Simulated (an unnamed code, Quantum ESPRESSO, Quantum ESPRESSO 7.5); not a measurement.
# 1T-NiO2, 1 layer in a field-effect set-up

Wanted: induced charge and band edges of 1T-NiO2, 1 layer beside a charged plate.

Method: plane-wave DFT, LDA, GBRV ultrasoft pseudopotentials (geometry by the unnamed code with PAW datasets; geometry under PBE), in Quantum ESPRESSO 7.5.

### 1. Set-up

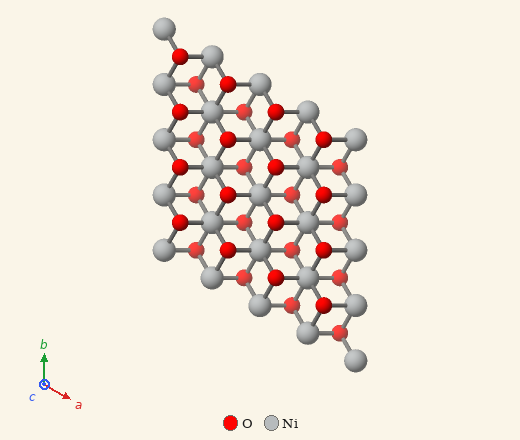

The cell as given, from above (oxygen red, nickel light grey). 4×4×1 cells are drawn. Some periodic images of atoms are drawn too.

The cell holds 3 atoms: 2 O and 1 Ni. Its edges and angles: a = 2.590 Å, b = 2.590 Å, c = 23.990 Å, α = 90.0°, β = 90.0°, γ = 120.0°. It derives from NiO2. Vacuum lies along c.

This sheet is a model structure: its symmetry is held, and its stability is not tested here.

This run has no spin polarisation, although Ni can carry a moment. A spin-polarised state was not tried and may lie lower.

### 2. Geometry from the unnamed code

The geometry comes first, from a plane-wave PAW code, so that the later runs on this slab share one structure.

Input file input.yaml:

```yaml
crystal:
  lattice:
    - [2.589848, 0.0, 0.0]
    - [-1.294924, 2.2428741599, 0.0]
    - [0.0, 0.0, 23.9898192001]
  atoms:
    - { symbol: O, position: [0.6666666667, 0.3333333333, 0.4585278408] }
    - { symbol: Ni, position: [0.0, 0.0, 0.5] }
    - { symbol: O, position: [0.3333333333, 0.6666666667, 0.5414721592] }
kpoints:
  mp_grid: { grid: [12, 12, 1] }
hamiltonian:
  xc: pbe
scf:
  occupations: { method: fermi_dirac, width: 0.05 }
  convergence: { dr2_threshold: 1.0e-08 }
efield:
  axis: 3
  dipole_correction: true
  ramp_position: 0.97
  ramp_width: 0.04
relax:
  f_tol: 0.01
  cell: { fix: [c, alpha, beta] }
output:
  write_potential: true
  write_density: true
  volumetric_format: npy
```

Command:

```bash
$ dft run input.yaml --threads 4 --pin off --max-ram 8192MiB --backend cpu --events-out ev --progress --plain --runs-dir out
```

Numbers of over 12 decimals in the logs are rounded to 6 here.

The program printed:

```text
Warning: relax.cell: scf.convergence.dr2_threshold = 1e-8 eV is looser than the 3e-10 eV advised for a relaxation that steers and ends on the stress (1e-10 eV for each atom of the cell: 3). What an SCF threshold leaves in a stress goes as its square root, and in the free energy as the threshold itself, and one threshold admits the most on a small cell: [figures from the program's tests cut] Set scf.convergence.dr2_threshold to 3e-10 eV or tighter. The threshold is an SCF's pass mark: one that does not reach it within its budget of iterations ends unconverged, or closes short of it on a stop that the run arms, and scf.convergence.dr2_threshold's page says what that costs each kind of run
Engine: dft, aarch64-unknown-linux-gnu
Pseudopotentials: kind: paw
Pseudopotential: O, paw, valence charge 6, recommended cutoff 420 eV (normal), O.paw
Pseudopotential: Ni, paw, valence charge 18, recommended cutoff 420 eV (normal), Ni.paw
Functional definition: PBE
  parameter kappa = 0.804
  parameter beta = 0.066725
  exchange = pbe_x(kappa = kappa, mu = beta*pi^2/3)
  correlation = pbe_c(beta = beta)
Crystal: 3 atoms, lattice volume = 139.350 Å³
Basis set: ecut = 420 eV, 2787 PW (Γ), exchange–correlation on 36×36×324 points (8 copies of the dense FFT grid, shifted against one another)
Bands: 19, of which v1, the nominal top of the filled ones, is band 15 counted from 1 (14 counted from 0)
Symmetry: 6 space group operations
k-points: 19 of 144 (time reversal used)
Non-local potential: O, projectors of the file, l = 0: 2, l = 1: 2, l = 2: 1
Non-local potential: Ni, projectors of the file, l = 0: 3, l = 1: 2, l = 2: 3, l = 3: 1
PAW form: soft (Blöchl's): semilocal exchange-correlation on the pseudo side does not see the compensation charge
PAW one-centre angular grid: O, 110 points (default); XC on 64 Gauss nodes
PAW one-centre angular grid: Ni, 590 points (default); XC on 64 Gauss nodes
Initial density: superposition of atomic densities (neutral atoms: chi_scale 0, normalization atom), corrected by the library's trained network
Initial wavefunctions: pseudopotential atomic-orbital guess
Functional: x = pbe(κ = 0.804, μ = 0.219515), c = pbe(β = 0.066725)
SCF iter   1: F=—  HF=-6971.096453 eV  |F-HF|=—  |Δ(HF+E_count)|=         —  Δρ=6.37e-3  dr2=3.07e-2  ethr=1.77e-3  p=0.000 e·Å  D=2.50e-5 V/Å  ΔV_dip=-0.00 eV  dr2_dipole=2.88e-8  V_vac-E_F(+/−)=7.61/7.61 eV  ⟨swp⟩=8.2  Hψ=2212  notcnv=0
efield: sawtooth ramp at fractional position 0.9700 (set: `efield.ramp_position`, or a place that a band, a saddle search or an elastic batch's reference lends), width 0.0400; the density the first Hamiltonian is built on has a dipole p = 0.000 e·Å; the dipole correction subtracts the counter field D = 2.50e-5 V/Å, which shifts the + side's vacuum level by -0.00 eV against the − side's; the planar-averaged density in the ramp window peaks in size at 2.5e-5 e/Å³
preconditioner: auto → none  [insulator: Δε(μ)=1.811 eV  Ē_g=12.914 eV  σ=0.050 eV  W_gap=1.00  n_scr=16 (ndim 8)  ℏωp=14.8 eV  f_vac=0.799  D(μ)=0.00/eV (n_scr^D=0)  ε∞_Penn≈2.3]
SCF iter   2: F=—  HF=-6971.120059 eV  |F-HF|=—  |Δ(HF+E_count)|=   2.36e-2  Δρ=1.48e-2  dr2=2.33e-1  ethr=1.02e-4  p=-0.000 e·Å  D=-1.12e-4 V/Å  ΔV_dip=0.00 eV  dr2_dipole=1.46e-6  V_vac-E_F(+/−)=7.72/7.72 eV  ⟨swp⟩=4.5  Hψ=1136  notcnv=0
SCF iter   3: F=—  HF=-6971.092023 eV  |F-HF|=—  |Δ(HF+E_count)|=   2.80e-2  Δρ=2.85e-3  dr2=6.42e-3  ethr=1.02e-4  p=0.000 e·Å  D=1.67e-4 V/Å  ΔV_dip=-0.00 eV  dr2_dipole=1.70e-6  V_vac-E_F(+/−)=7.44/7.44 eV  ⟨swp⟩=3.2  Hψ=807  notcnv=0
SCF iter   4: F=—  HF=-6971.091679 eV  |F-HF|=—  |Δ(HF+E_count)|=   3.44e-4  Δρ=7.11e-4  dr2=1.33e-3  ethr=2.14e-5  p=-0.001 e·Å  D=-1.20e-3 V/Å  ΔV_dip=0.03 eV  dr2_dipole=1.19e-4  V_vac-E_F(+/−)=7.38/7.35 eV  ⟨swp⟩=2.4  Hψ=605  notcnv=0
SCF iter   5: F=—  HF=-6971.092154 eV  |F-HF|=—  |Δ(HF+E_count)|=   4.75e-4  Δρ=1.40e-3  dr2=7.09e-3  ethr=4.42e-6  p=0.002 e·Å  D=3.00e-3 V/Å  ΔV_dip=-0.07 eV  dr2_dipole=6.99e-4  V_vac-E_F(+/−)=7.33/7.40 eV  ⟨swp⟩=2.6  Hψ=637  notcnv=0  recentre
SCF iter   6: F=—  HF=-6971.091650 eV  |F-HF|=—  |Δ(HF+E_count)|=   5.04e-4  Δρ=9.81e-5  dr2=6.56e-6  ethr=4.42e-6  p=-0.000 e·Å  D=-2.50e-5 V/Å  ΔV_dip=0.00 eV  dr2_dipole=1.48e-7  V_vac-E_F(+/−)=7.35/7.35 eV  ⟨swp⟩=2.1  Hψ=513  notcnv=0
SCF iter   7: F=—  HF=-6971.091668 eV  |F-HF|=—  |Δ(HF+E_count)|=   1.77e-5  Δρ=5.73e-5  dr2=3.20e-6  ethr=2.19e-8  p=0.000 e·Å  D=3.87e-5 V/Å  ΔV_dip=-0.00 eV  dr2_dipole=9.71e-9  V_vac-E_F(+/−)=7.35/7.35 eV  ⟨swp⟩=3.4  Hψ=869  notcnv=0
SCF iter   8: F=—  HF=-6971.091667 eV  |F-HF|=—  |Δ(HF+E_count)|=   4.84e-7  Δρ=1.53e-5  dr2=1.70e-7  ethr=1.07e-8  p=0.000 e·Å  D=2.08e-5 V/Å  ΔV_dip=-0.00 eV  dr2_dipole=1.87e-9  V_vac-E_F(+/−)=7.35/7.35 eV  ⟨swp⟩=1.1  Hψ=368  notcnv=0
SCF iter   9: F=—  HF=-6971.091667 eV  |F-HF|=—  |Δ(HF+E_count)|=   3.66e-8  Δρ=8.51e-6  dr2=6.31e-8  ethr=5.66e-10  p=0.000 e·Å  D=3.08e-5 V/Å  ΔV_dip=-0.00 eV  dr2_dipole=2.53e-10  V_vac-E_F(+/−)=7.35/7.35 eV  ⟨swp⟩=2.3  Hψ=656  notcnv=0
SCF iter  10: F=-6971.091667 eV  HF=-6971.091667 eV  |F-HF|=5.58e-9  |Δ(HF+E_count)|=   6.13e-9  Δρ=2.37e-6  dr2=4.91e-9  ethr=3.33e-11  p=0.000 e·Å  D=2.55e-5 V/Å  ΔV_dip=-0.00 eV  dr2_dipole=2.41e-12  V_vac-E_F(+/−)=7.35/7.35 eV  ⟨swp⟩=8.8  Hψ=2797  notcnv=0
SCF 1 converged in 10 iterations: F = -6971.091667 eV  dr2 = 4.91e-9
  greatest PAW one-centre occupation: 1.000 electrons in one spin orbital (limit 2), on the Ni atom at site 1 (counted from 0), in its partial waves of l = 0
relax step   1: F+E_penalty+E_count = -6971.09166710 eV  Δ(F+E_penalty+E_count) = +0.000e0 eV  max|allowed force component| = 1.347e0 eV/Å  Δτ_max = 0.0000 Å  P = +7.943 GPa  Ω = 139.350 Å³  fix = [c, alpha, beta]  reactions: c +3.079 GPa  (10 SCF iters, accepted)
Crystal: 3 atoms, lattice volume = 149.477 Å³
Basis set: ecut = 420 eV, 2967 PW (Γ), exchange–correlation on 36×36×324 points (8 copies of the dense FFT grid, shifted against one another)
Initial density: handed on by an earlier stage of this run
Initial wavefunctions: those handed on with the density
iter 1 solved again at ethr=4.18e-4 eV; its pass at ethr=3.10e-3 eV (dr2=1.25e-1 eV) is discarded
SCF iter   1: F=—  HF=-6971.530407 eV  |F-HF|=—  |Δ(HF+E_count)|=         —  Δρ=1.09e-2  dr2=1.26e-1  ethr=4.18e-4  p=0.000 e·Å  D=2.32e-5 V/Å  ΔV_dip=-0.00 eV  dr2_dipole=9.38e-12  V_vac-E_F(+/−)=7.31/7.31 eV  ⟨swp⟩=1.8  Hψ=2432  notcnv=0  defer=1
[...]
relax step   5: F+E_penalty+E_count = -6971.68208915 eV  Δ(F+E_penalty+E_count) = -3.633e-5 eV  max|allowed force component| = 5.884e-3 eV/Å  Δτ_max = 0.0019 Å  P = -0.102 GPa  Ω = 161.937 Å³  energy of the carried Pulay correction = -2.528e-2 eV  fix = [c, alpha, beta]  reactions: c -0.304 GPa  (8 SCF iters, accepted)
[...]
relax step   6: F+E_penalty+E_count = -6971.75326719 eV  Δ(F+E_penalty+E_count) = -7.118e-2 eV  max|allowed force component| = 1.805e-2 eV/Å  Δτ_max = 0.0000 Å  P = +0.551 GPa  Ω = 161.937 Å³  fix = [c, alpha, beta]  reactions: c +0.034 GPa  stress off target by 8.10e-1 GPa on what of the cell is left free  SCF on the basis re-selected at this cell (its energy is not comparable with the rows above)  (8 SCF iters)
[...]
relax step   7: F+E_penalty+E_count = -6971.75795967 eV  Δ(F+E_penalty+E_count) = -4.692e-3 eV  max|allowed force component| = 1.398e-3 eV/Å  Δτ_max = 0.0089 Å  P = +0.109 GPa  Ω = 164.531 Å³  energy of the carried Pulay correction = -2.969e-3 eV  fix = [c, alpha, beta]  reactions: c +0.005 GPa  (8 SCF iters, accepted)
[...]
relax step   8: F+E_penalty+E_count = -6971.75740521 eV  Δ(F+E_penalty+E_count) = +5.545e-4 eV  max|allowed force component| = 1.802e-3 eV/Å  Δτ_max = 0.0029 Å  P = +0.001 GPa  Ω = 165.265 Å³  energy of the carried Pulay correction = -3.882e-3 eV  fix = [c, alpha, beta]  reactions: c +0.013 GPa  (7 SCF iters, accepted)
iter 1 solved again at ethr=9.38e-7 eV; its pass at ethr=3.10e-3 eV (dr2=2.81e-4 eV) is discarded
SCF iter   1: F=—  HF=-6971.755518 eV  |F-HF|=—  |Δ(HF+E_count)|=         —  Δρ=2.90e-4  dr2=5.13e-6  ethr=9.38e-7  p=0.000 e·Å  D=1.60e-5 V/Å  ΔV_dip=-0.00 eV  dr2_dipole=2.62e-10  V_vac-E_F(+/−)=7.44/7.44 eV  ⟨swp⟩=3.7  Hψ=3214  notcnv=0
efield: sawtooth ramp at fractional position 0.9700 (set: `efield.ramp_position`, or a place that a band, a saddle search or an elastic batch's reference lends), width 0.0400; the density the first Hamiltonian is built on has a dipole p = 0.000 e·Å; the dipole correction subtracts the counter field D = 1.60e-5 V/Å, which shifts the + side's vacuum level by -0.00 eV against the − side's; the planar-averaged density in the ramp window peaks in size at 1.4e-5 e/Å³
preconditioner: auto → none  [insulator: Δε(μ)=1.302 eV  Ē_g=11.758 eV  σ=0.050 eV  W_gap=1.00  n_scr=14 (ndim 8)  ℏωp=13.5 eV  f_vac=0.806  D(μ)=0.00/eV (n_scr^D=0)  ε∞_Penn≈2.3]
SCF iter   2: F=—  HF=-6971.759216 eV  |F-HF|=—  |Δ(HF+E_count)|=   3.70e-3  Δρ=1.51e-4  dr2=4.98e-6  ethr=1.71e-8  p=0.000 e·Å  D=4.00e-6 V/Å  ΔV_dip=-0.00 eV  dr2_dipole=7.00e-9  V_vac-E_F(+/−)=7.44/7.44 eV  ⟨swp⟩=3.1  Hψ=812  notcnv=0
SCF iter   3: F=—  HF=-6971.760585 eV  |F-HF|=—  |Δ(HF+E_count)|=   1.37e-3  Δρ=2.07e-4  dr2=4.79e-5  ethr=1.66e-8  p=0.000 e·Å  D=6.27e-5 V/Å  ΔV_dip=-0.00 eV  dr2_dipole=2.07e-7  V_vac-E_F(+/−)=7.44/7.44 eV  ⟨swp⟩=3.2  Hψ=881  notcnv=0  recentre
SCF iter   4: F=—  HF=-6971.761280 eV  |F-HF|=—  |Δ(HF+E_count)|=   6.96e-4  Δρ=2.84e-5  dr2=9.35e-7  ethr=1.66e-8  p=-0.000 e·Å  D=-1.65e-5 V/Å  ΔV_dip=0.00 eV  dr2_dipole=7.41e-8  V_vac-E_F(+/−)=7.44/7.44 eV  ⟨swp⟩=3.1  Hψ=837  notcnv=0
SCF iter   5: F=—  HF=-6971.761366 eV  |F-HF|=—  |Δ(HF+E_count)|=   8.57e-5  Δρ=2.96e-5  dr2=2.49e-6  ethr=3.12e-9  p=0.000 e·Å  D=6.30e-5 V/Å  ΔV_dip=-0.00 eV  dr2_dipole=2.10e-7  V_vac-E_F(+/−)=7.44/7.44 eV  ⟨swp⟩=2.3  Hψ=494  notcnv=0  recentre
SCF iter   6: F=-6971.761445 eV  HF=-6971.761444 eV  |F-HF|=6.25e-7  |Δ(HF+E_count)|=   7.84e-5  Δρ=1.78e-6  dr2=4.35e-9  ethr=3.33e-11  p=0.000 e·Å  D=1.30e-5 V/Å  ΔV_dip=-0.00 eV  dr2_dipole=1.98e-13  V_vac-E_F(+/−)=7.44/7.44 eV  ⟨swp⟩=15.2  Hψ=3404  notcnv=0
SCF 9 converged in 6 iterations: F = -6971.761445 eV  dr2 = 4.35e-9
relax step   9: F+E_penalty+E_count = -6971.76144493 eV  Δ(F+E_penalty+E_count) = -4.040e-3 eV  max|allowed force component| = 2.043e-3 eV/Å  Δτ_max = 0.0000 Å  P = +0.008 GPa  Ω = 165.265 Å³  fix = [c, alpha, beta]  reactions: c +0.004 GPa  stress off target by 9.49e-3 GPa on what of the cell is left free  SCF on the basis re-selected at this cell (its energy is not comparable with the rows above)  (6 SCF iters)
basis re-selected at this cell: Δ(F+E_penalty+E_count) = -4.040e-3 eV, ΔP = +0.006 GPa vs the last step (what re-selecting the basis moved, of the pressure what is left beyond the Pulay correction that the steps carried, after the strain that the cell walked since its last selection, with what the two solves' SCF thresholds leave and, on support functions, any second-order correction that the steps lacked; it is no m [...]
WARN: The output density's exchange-correlation potential varies sharply where the density is thin. Do not read a vacuum level from v_tot or v_xc, or from such a field of the output density. On a cell that repeats whose density bears no net charge and no dipole along the vacuum's axis use v_es (v_loc + v_h of the components); under efield.dipole_correction with no amplitude use v_es + v_field, which holds any externa [...]
SCF converged after 6 iterations
Free energy (F): -6971.761445 eV
Harris-Foulkes:  -6971.761444 eV  (|F-HF|=6.25e-7)
Internal energy: -6971.761444 eV  (E = F + TS)
E sigma→0 (E₀):  -6971.761445 eV
Entropy (-TS):   -0.000001 eV (-0.000 meV/atom)
Fermi energy:    -4.556755 eV
Dipole field:    D = 0.000014 V/Å  (p = 0.000013 e·Å, saw-weighted, corrected)
Work function:   Φ+ = 7.4413 eV   Φ− = 7.4416 eV
Levels:          The Fermi level and band energies are counted from a zero that moves with the ramp; work functions are not
--- Per-component energies (eV) ---
  E_band       = -871.906944
  E_kinetic    = 622.828285
  E_local      = -42410.928669  (includes V_loc(G=0)·N_el)
  E_nonlocal   = 722.059216
  E_hartree    = 20532.593600
  E_xc         = -230.757928
  E_vxc        = -295.511293  (∫ρ·V_xc dr)
  E_paw        = -1934.152085  (= ΣΔE_a)
  E_vpaw       = -575.549611  (= ΣTr[D̂ρ^β])
  E_aug_tail   = 0.004855  (compensation charges beyond the density's cutoff)
  E_efield     = 0.000000  (sawtooth field / dipole correction)
  E_vefield    = -0.000099  (∫n·V_field dr)
  E_ewald      = 15726.591281
  E_smearing   = -0.000001  (= −TS)
  E_closure    = -0.000000  (closes the sum)
  Σ components = -6971.761445   (vs F -6971.761445, Δ=0.00e0)
--- Forces (eV/Å), atoms counted from 1 ---
  atom   1  O      0.00000000    -0.00000000    -0.00204283
  atom   2  Ni     0.00000000    -0.00000000     0.00000268
  atom   3  O     -0.00000000    -0.00000000     0.00204018
  max |Σ_I F_I| component: 2.84e-8 eV/Å
--- Stress (GPa, compression-positive) ---
        0.009491      -0.000000      -0.000000
       -0.000000       0.009491      -0.000000
       -0.000000       0.000000       0.003783
  P = ⅓ Tr σ = 0.0076 GPa (0.076 kbar)
--- Band table (eV; the first three rows and the last of 19) ---
  k-point 0: bands = [... 11 lower, -6.3996, -6.1193, -6.1193, -5.2953, -2.8198, -2.8198, 2.0439, 2.5445]
  k-point 1: bands = [... 11 lower, -6.2948, -6.2083, -5.9870, -5.2311, -3.0473, -2.8712, 2.2734, 2.7112]
  k-point 2: bands = [... 11 lower, -6.4289, -5.9038, -5.8301, -5.2373, -3.5658, -2.9759, 2.8927, 3.2016]
  k-point 18: bands = [... 11 lower, -7.7916, -6.8262, -5.8281, -5.8281, -3.5641, -3.5641, 9.1779, 9.1834]
--- Relaxed structure (7 steps of the walk, 7 accepted, 2 SCFs on fresh bases) ---
  F+E_penalty+E_count = -6971.76144493 eV   max|allowed force component| = 2.043e-3 eV/Å   (the final SCF, on the basis selected at the relaxed cell)
  cell:  # Å, volume = 165.2654 Å³
    - [2.820409, 0, 0]
    - [-1.410205, 2.442546, 0]
    - [0, 0, 23.9898192001]
  atoms:
    - { symbol: O, position: [0.666667, 0.333333, 0.460726] }
    - { symbol: Ni, position: [0, 0, 0.500000] }
    - { symbol: O, position: [0.333333, 0.666667, 0.539274] }
```

The job ended after 13 s (4 threads of Arm Neoverse V2, shared host; peak memory 0.43 GiB; 50 s of CPU time).

Step by step:

| step | energy less that of the first step (eV) | largest force component (eV/Å) | pressure (GPa) | volume (Å³) |
| --- | --- | --- | --- | --- |
| 1 | 0.0000 | 1.3474 | 7.94 | 139.35 |
| 2 | -0.4258 | 0.7058 | 3.88 | 149.48 |
| 3 | -0.5879 | 0.1931 | 0.49 | 160.42 |
| 4 | -0.5904 | 0.0468 | -0.03 | 161.86 |
| 5 | -0.5904 | 0.0059 | -0.10 | 161.94 |
| 6* | -0.6616 | 0.0181 | 0.55 | 161.94 |
| 7 | -0.6663 | 0.0014 | 0.11 | 164.53 |
| 8 | -0.6657 | 0.0018 | 0.00 | 165.27 |
| 9* | -0.6698 | 0.0020 | 0.01 | 165.27 |

Relaxation steps marked * repeat the geometry before them on a plane-wave basis chosen anew for their cell, so energy and pressure can jump there.

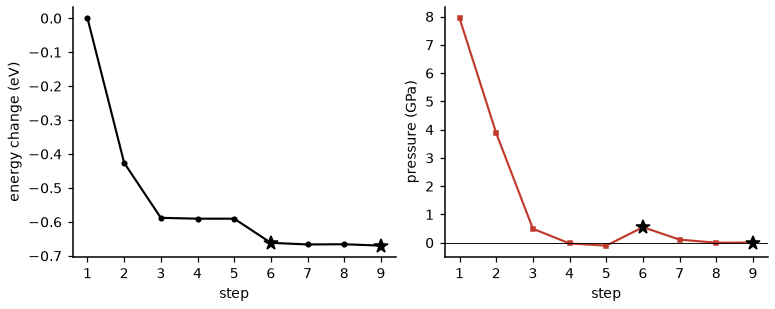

Energy and pressure along the relaxation. Stars mark steps on a basis chosen anew.

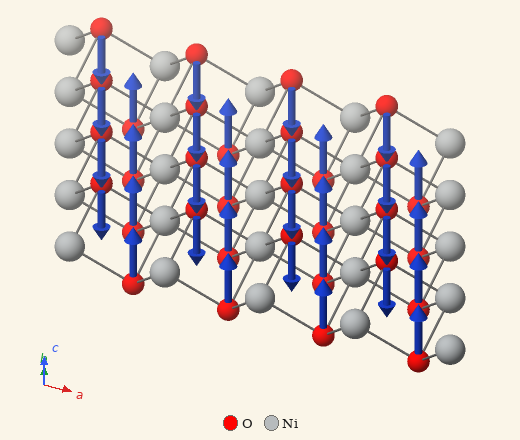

Displacements in the relaxation, exaggerated, measured against the changing cell; the longest in the cell stands for 0.05 Å. 4×4×1 cells are drawn. Some periodic images of atoms are drawn too.

| cell as run | before | after | change |
| --- | --- | --- | --- |
| a (Å) | 2.590 | 2.820 | +8.9 % |
| b (Å) | 2.590 | 2.820 | +8.9 % |

The atoms that moved most (Å, along periodic axes as changes of fractional coordinates times the final cell, across vacuum about the mean position):

| atom | dx | dy | dz | length |
| --- | --- | --- | --- | --- |
| O1 | 0.000 | 0.000 | 0.053 | 0.053 |
| O3 | 0.000 | 0.000 | -0.053 | 0.053 |

The relaxed structure:

```xyz
3
Lattice="2.8204 0.0000 0.0000 -1.4102 2.4425 0.0000 0.0000 0.0000 23.9898" Properties=species:S:1:pos:R:3
O     1.4102    0.8142   11.0527
Ni    0.0000    0.0000   11.9949
O     0.0000    1.6284   12.9371
```

Numbers from this step:

- free energy: -6971.7614 eV
- Fermi energy: -4.557 eV
- gap by band count: 1.302 eV
- symmetry operations: 6
- dipole along the normal: 1.25e-5 e·Å
- vacuum level at the upper face over a Fermi level inside the gap: 7.441 eV
- vacuum level at the lower face over a Fermi level inside the gap: 7.442 eV

[end of part 1 of 8]

[Logs are printed without paths, hosts, clocks, repeated set-up lines and the standing remarks that a program may print on its own settings, such as how far it seeks lower states.]

[Hosts, paths, dates, database ids (printed as entryN), source tags and the programs' standing remarks are cut or masked in the printed files.]

[Maps of the electrostatic potential energy from the unnamed code leave out the sawtooth potential of an applied field or a dipole correction, so their vacuum need not be flat; planar profiles and work functions include it.]
